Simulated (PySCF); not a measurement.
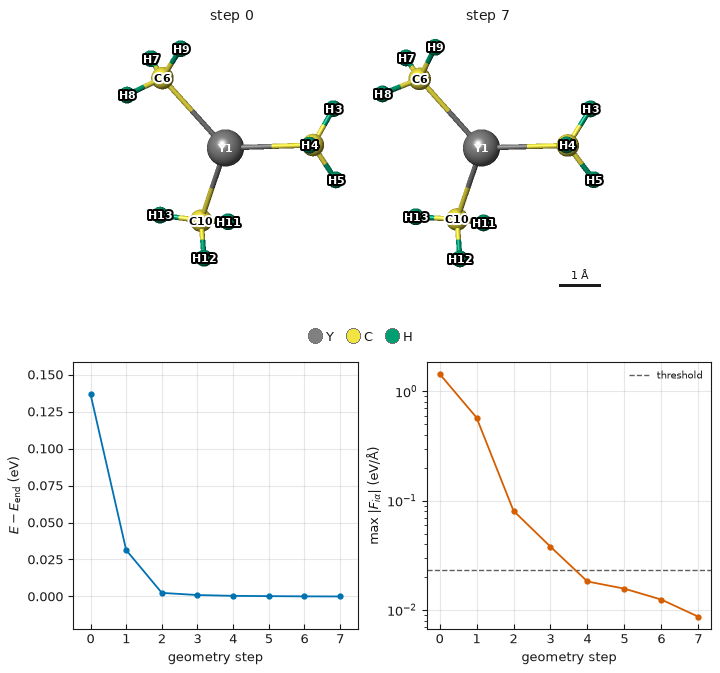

First and last geometry of a relaxation of C₃H₉Y, with the history of the run. The picture is a ball-and-stick view, seen at a tilt.

All numbers below come from RKS PBE0, Y def2-SVP with ECP28, C def2-SVP, H def2-SVP; non-relativistic Hamiltonian with scalar-relativistic core potentials; density fitting in PySCF 2.14.0.

Input file:
```
mol = gto.M(atom='''
Y      0.00000    -0.00000     0.00000
C      2.39402    -0.00000     0.00000
H      2.75729     0.51382    -0.89000
H      2.75729     0.51382     0.89000
H      2.75728    -1.02766     0.00000
C     -1.19701     2.07328     0.00000
H     -1.82363     2.13097    -0.89000
H     -1.82363     2.13097     0.89000
H     -0.48866     2.90170     0.00000
C     -1.19701    -2.07328     0.00000
H     -0.93366    -2.64479    -0.89000
H     -0.93366    -2.64479     0.89000
H     -2.26862    -1.87404     0.00000''',
    basis={'Y': 'def2-SVP', 'C': 'def2-SVP', 'H': 'def2-SVP'},
    ecp={'Y': 'def2-SVP'},
    charge=0, spin=0)
mf = dft.RKS(mol, xc='PBE0')
mf.grids.atom_grid = (50, 194)  # f atoms: at least (60, 302), unpruned
mf = mf.density_fit()  # Y def2-universal-JKFIT, C def2-universal-JKFIT, H def2-universal-JKFIT
mf.conv_tol = 1e-08; mf.max_cycle = 55
mf.kernel(dm0)
# quasi-Newton relaxation in Cartesian coordinates to a largest gradient under 0.00045 Eh/bohr, steps kept in the point group
```

Launched with:
```bash
OMP_NUM_THREADS=2 python run.py
```

> What do the curves and the structures tell?

It converged. The energy falls by 0.137 eV in 7 geometry steps. The largest force component goes from 1.4 to 0.0087 eV/Å. The largest moves after the best rigid fit, 0.052 Å, are those of H5, H9 and H13. Largest moves by element: H 0.052 Å, C 0.037 Å. Y stays in place. Among the contacts that change: Y1–C10 2.394 → 2.359 Å, C10–H11 1.090 → 1.109 Å. Bond angles that change, for instance: Y1–C10–H13 109.5° → 114.2°, H11–C10–H12 109.5° → 104.7°, H11–C10–H13 109.5° → 105.9°.

Time and hardware: the PySCF run behind this (13 atoms in its input) needed 50 s of wall time on 2 threads of AMD EPYC 7R43 (Zen 3). The host was shared, so the time is rough.
